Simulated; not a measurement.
# Layer-resolved density of states of 2H-WS₂ bilayer

The density of states of 2H-WS₂ bilayer, projected onto the atoms of each layer (r²SCAN-D4, 18 × 18 k-points in the plane). Symbols along the top name the layers, the dashed line is the valence edge. The brightest or darkest 1 % of values share one colour.

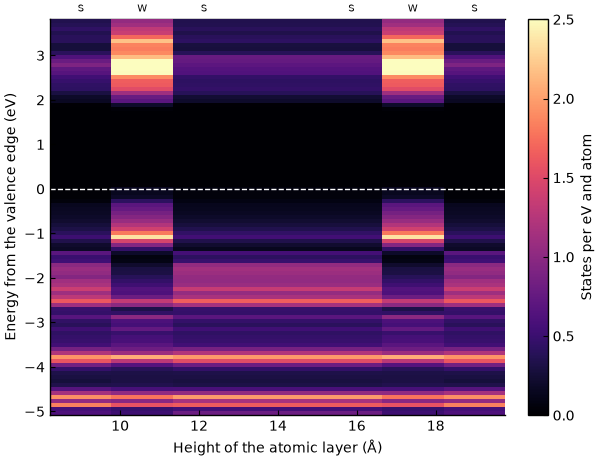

On this mesh of k-points the gap is 1.72 eV, and no layer has states in it. In the top 1 eV of the valence band the W layers at 10.6 and 17.4 Å have the most states per atom (0.81 per eV), in the lowest 1 eV of the conduction band the W layers at 10.6 and 17.4 Å (1.22). Only some of the empty bands were computed, so the map stops below the last of them and may lack states near its top. Spin–orbit coupling is left out.

The run (SCF, bands and DOS, r2SCAN-D4, WS2, 6 atoms, k-mesh 18×18×1, cutoff 500 eV) took 37 s on 4 threads of Arm Neoverse V2, shared host.
